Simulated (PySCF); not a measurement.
## C3H8F3NSi: spin–spin coupling calculation

The run: spin–spin coupling calculation of C3H8F3NSi, SMILES CN([SiH3])CC(F)(F)F. Method and program: PBE0/6-311G** indirect spin-spin coupling, non-relativistic, gas phase (PySCF 2.14.0).

The geometry comes from this level: GFN2-xTB. It belongs to a series of runs on one base structure; here: PBE0/6-311G**; level_shift 0.2.

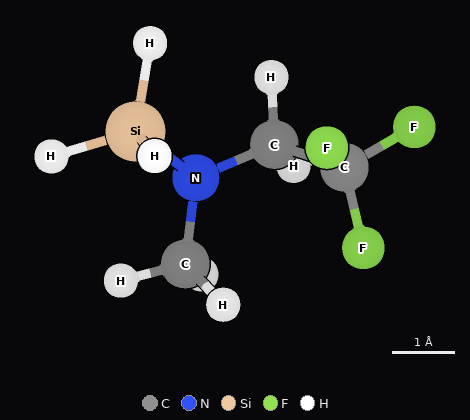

Figure 1. The input geometry (ball-and-stick view, seen at a tilt).

Key numbers

| quantity | value |
| --- | --- |
| outcome | converged |
| total energy | −762.444476 hartree |
| HOMO | −6.80 eV |
| LUMO | 0.41 eV |
| dipole moment | 1.83 D |
| hardware | 1 CPU thread, shared host |
| wall time | 2.4 min |
| peak memory | 0.91 GiB |

Notes

Settings chosen away from the usual ones: PBE0/6-311G**; level_shift 0.2.

Input file
```
{"job": {"kind": "j", "xc": "PBE0", "basis": "6-311G**", "scf": {"level_shift": 0.2}}, "charge": 0, "multiplicity": 1}
C      0.579921     1.593006    -0.176798
N      0.611966     0.149573    -0.242168
Si     1.552761    -0.767553     0.886650
C     -0.503314    -0.435728    -0.912262
C     -1.786020    -0.497959    -0.077280
F     -2.306995     0.706981     0.198237
F     -2.747860    -1.183527    -0.719897
F     -1.601401    -1.110927     1.100040
H     -0.205490     1.970518     0.484335
H      0.417257     2.005258    -1.176045
H      1.537827     1.947304     0.194446
H      1.022092    -0.804957     2.253113
H      1.584737    -2.109933     0.309281
H      2.856861    -0.107830     0.869831
H     -0.749273     0.124445    -1.823269
H     -0.270667    -1.469727    -1.179626
```

The first line tells a small driver script what to run in PySCF; the rest is the geometry in Å.

Run as:
```bash
OMP_NUM_THREADS=1 python <driver script> task.json out
```

Output
```
final grid: 134336 points
cycle   1  E = -762.2589232838  dE =  1.085e+00  |g| = 1.017e+00  |ddm| = 3.038e+00
cycle   2  E = -762.2625297088  dE = -3.606e-03  |g| = 1.126e+00  |ddm| = 1.052e+00
cycle   3  E = -762.4389382769  dE = -1.764e-01  |g| = 1.703e-01  |ddm| = 4.120e-01
cycle   4  E = -762.4443307115  dE = -5.392e-03  |g| = 2.780e-02  |ddm| = 1.075e-01
cycle   5  E = -762.4444610821  dE = -1.304e-04  |g| = 8.614e-03  |ddm| = 2.993e-02
cycle   6  E = -762.4444733705  dE = -1.229e-05  |g| = 3.716e-03  |ddm| = 8.900e-03
cycle   7  E = -762.4444758600  dE = -2.490e-06  |g| = 6.523e-04  |ddm| = 3.224e-03
cycle   8  E = -762.4444760019  dE = -1.419e-07  |g| = 1.927e-04  |ddm| = 1.331e-03
cycle   9  E = -762.4444760175  dE = -1.554e-08  |g| = 6.986e-05  |ddm| = 4.982e-04
cycle  10  E = -762.4444760201  dE = -2.600e-09  |g| = 3.345e-05  |ddm| = 2.096e-04
cycle  11  E = -762.4444760205  dE = -4.754e-10  |g| = 1.278e-05  |ddm| = 8.963e-05
level shift removed, Fock matrix diagonalised once more
converged SCF energy = -762.4444760205

Indirect spin-spin couplings (Hz)
  i      j    bonds     total        FC       PSO       DSO        SD
  0 C    1 N    1     -7.677    -6.990    -0.006    -0.119    -0.562
  0 C    2 Si   2     -3.348    -3.629     0.216     0.018     0.048
  0 C    3 C    2      0.013     0.258    -0.272     0.026         -
  0 C    4 C    3     -0.606    -0.623    -0.035     0.051         -
  0 C    5 F    4      4.000     4.197    -0.226     0.209    -0.181
  0 C    6 F    4     -0.352    -0.118     0.022    -0.256    -0.001
  0 C    7 F    4      0.215     0.080     0.250    -0.088    -0.026
  0 C    8 H    1    126.036   124.581     0.523     0.932         -
  0 C    9 H    1    123.216   121.741     0.591     0.883         -
  0 C   10 H    1    118.585   117.062     0.653     0.869         -
  0 C   11 H    3     -0.684    -0.615     0.048    -0.117         -
  0 C   12 H    3      5.142     5.355     0.230    -0.443         -
  0 C   13 H    3      1.365     1.355    -0.044     0.054         -
  0 C   14 H    3      4.350     4.297    -0.133     0.186         -
  0 C   15 H    3      7.712     7.814     0.352    -0.454         -
  1 N    2 Si   1     13.878    15.987    -2.503     0.056     0.337
  1 N    3 C    1     -8.371    -8.272     0.495    -0.143    -0.450
  1 N    4 C    2      0.580     0.366     0.304    -0.055    -0.034
  1 N    5 F    3      0.240    -0.233     0.419    -0.045     0.100
  1 N    6 F    3      1.194     1.348     0.649     0.100    -0.902
  1 N    7 F    3      1.044     0.591     0.473    -0.080     0.060
  1 N    8 H    2      0.851     0.978    -0.145    -0.015     0.033
  1 N    9 H    2      0.010     0.226    -0.196    -0.018    -0.002
  1 N   10 H    2     -1.443    -1.196    -0.207    -0.031    -0.010
  1 N   11 H    2     -1.808    -1.865    -0.005     0.077    -0.015
  1 N   12 H    2     -4.349    -4.445     0.076    -0.000     0.020
  1 N   13 H    2     -5.558    -5.642     0.069     0.004     0.010
  1 N   14 H    2      0.009     0.202    -0.155    -0.043     0.005
  1 N   15 H    2     -1.335    -1.163    -0.115    -0.065     0.008
  2 Si   3 C    2     -3.060    -3.404     0.293    -0.001     0.052
  2 Si   4 C    3      0.956     0.980     0.007    -0.020    -0.010
  2 Si   5 F    4     -0.765    -0.474    -0.335     0.117    -0.073
  2 Si   6 F    4      0.628     0.674    -0.190     0.169    -0.025
  2 Si   7 F    4     -5.489    -5.479    -0.057    -0.147     0.194
  2 Si   8 H    3      0.429     0.350    -0.029     0.113    -0.005
  2 Si   9 H    3     -8.136    -8.143    -0.242     0.306    -0.057
  2 Si  10 H    3     -3.048    -3.198     0.169    -0.074     0.054
  2 Si  11 H    1   -184.481  -185.077     0.935    -0.292    -0.047
  2 Si  12 H    1   -180.386  -180.919     0.817    -0.298     0.015
  2 Si  13 H    1   -181.028  -181.584     0.824    -0.275     0.007
  2 Si  14 H    3     -8.739    -8.732    -0.242     0.304    -0.069
  2 Si  15 H    3     -2.475    -2.637     0.201    -0.099     0.060
  3 C    4 C    1     59.204    60.069    -1.312     0.447         -
  3 C    5 F    2     21.890    23.247    -2.880     0.130     1.393
  3 C    6 F    2     30.437    34.217    -4.132     0.145     0.207
  3 C    7 F    2     23.533    25.452    -3.210     0.151     1.140
  3 C    8 H    3      0.328     0.374    -0.101     0.055         -
  3 C    9 H    3      3.333     3.299    -0.159     0.193         -
  3 C   10 H    3      9.469     9.557     0.338    -0.426         -
  3 C   11 H    3     -0.818    -0.708     0.044    -0.154         -
  3 C   12 H    3      1.869     1.830    -0.170     0.209         -
  3 C   13 H    3      4.187     4.374     0.179    -0.365         -
  3 C   14 H    1    129.268   127.761     0.200     1.307         -
  3 C   15 H    1    125.472   123.918     0.232     1.322         -
  4 C    5 F    1   -337.318  -315.136   -31.693     1.520     7.992
  4 C    6 F    1   -334.233  -312.662   -31.634     1.476     8.587
  4 C    7 F    1   -327.508  -303.814   -33.083     1.535     7.853
  4 C    8 H    4      1.336     1.292    -0.288     0.331         -
  4 C    9 H    4      0.812     0.775    -0.022     0.059         -
  4 C   10 H    4     -0.162    -0.149     0.186    -0.199         -
  4 C   11 H    4      1.811     1.812    -0.078     0.076         -
  4 C   13 H    4      0.571     0.677     0.138    -0.244         -
  4 C   14 H    2     -3.211    -3.425    -0.263     0.477         -
  4 C   15 H    2     -4.631    -4.860    -0.270     0.498         -
  5 F    6 F    2     64.747    36.840   -22.977    -0.157    51.040
  5 F    7 F    2     51.179    40.968   -37.780    -0.030    48.022
  5 F    8 H    5      5.664     5.906    -2.701     2.178     0.282
  5 F    9 H    5     -0.788    -0.563    -0.535     0.360    -0.050
  5 F   10 H    5      2.319     2.411     0.600    -0.734     0.042
  5 F   12 H    5     -0.294     0.010     0.733    -0.988    -0.049
  5 F   13 H    5     -0.188     0.180     0.600    -0.930    -0.038
  5 F   14 H    3     -0.558    -0.768     0.246     0.437    -0.472
  5 F   15 H    3     22.518    23.650     0.739    -1.877     0.005
  6 F    7 F    2     66.671    36.388   -19.401    -0.136    49.820
  6 F    8 H    5      0.520     1.073     0.452    -0.975    -0.030
  6 F    9 H    5     -0.352    -0.145     0.558    -0.718    -0.047
  6 F   10 H    5      1.698     2.018     0.981    -1.316     0.015
  6 F   11 H    5      0.679     1.016     0.516    -0.851    -0.002
  6 F   13 H    5      1.405     1.823     0.739    -1.170     0.013
  6 F   14 H    3     -2.614    -2.417     0.054     0.278    -0.529
  6 F   15 H    3     -0.612    -0.327    -0.159     0.599    -0.725
  7 F    8 H    5      0.285    -0.001     0.119     0.300    -0.134
  7 F    9 H    5      0.295     0.426     1.057    -1.068    -0.120
  7 F   10 H    5     -0.269    -0.105     0.717    -0.831    -0.051
  7 F   11 H    5     10.205     9.887    -1.390     1.520     0.188
  7 F   12 H    5      0.263     0.281    -0.571     0.528     0.025
  7 F   13 H    5      4.785     5.433     0.399    -1.065     0.018
  7 F   14 H    3     18.142    19.313     0.696    -1.886     0.019
  7 F   15 H    3     -0.376    -0.848     0.530     0.286    -0.344
  8 H    9 H    2     -9.679    -9.648     1.879    -1.910         -
  8 H   10 H    2    -11.551   -11.536     1.970    -1.985         -
  8 H   11 H    4      0.726     0.679    -0.239     0.286         -
  8 H   12 H    4     -0.765    -0.156     1.022    -1.631         -
  8 H   14 H    4      0.714     0.700     0.136    -0.123         -
  8 H   15 H    4     -0.851    -0.581     1.512    -1.782         -
  9 H   10 H    2    -13.547   -13.436     2.058    -2.168         -
  9 H   11 H    4     -0.408     0.010     1.110    -1.528         -
  9 H   12 H    4      0.627     1.034     0.978    -1.386         -
  9 H   13 H    4      0.527     0.656     0.678    -0.807         -
  9 H   14 H    4      0.506     0.022    -1.878     2.362         -
 10 H   12 H    4      0.371     1.150     0.813    -1.592         -
 10 H   13 H    4      0.295    -0.291    -1.298     1.884         -
 10 H   14 H    4      0.162     0.340     1.196    -1.373         -
 10 H   15 H    4      0.565     0.821     1.508    -1.764         -
 11 H   12 H    2      8.086     9.270     0.695    -1.880         -
 11 H   13 H    2     12.318    13.500     0.752    -1.934         -
 11 H   14 H    4      0.522     0.968     1.161    -1.606         -
 11 H   15 H    4     -0.199     0.227     0.344    -0.769         -
 12 H   13 H    2      0.559     1.909     0.822    -2.172         -
 12 H   14 H    4      0.249     0.376     0.782    -0.910         -
 12 H   15 H    4      0.406    -0.344    -1.690     2.441         -
 13 H   15 H    4      0.550     1.177     0.582    -1.209         -
 14 H   15 H    2    -13.941   -14.072     1.410    -1.278         -
```

Hardware used: one thread of AMD EPYC. The machine was shared with other jobs.
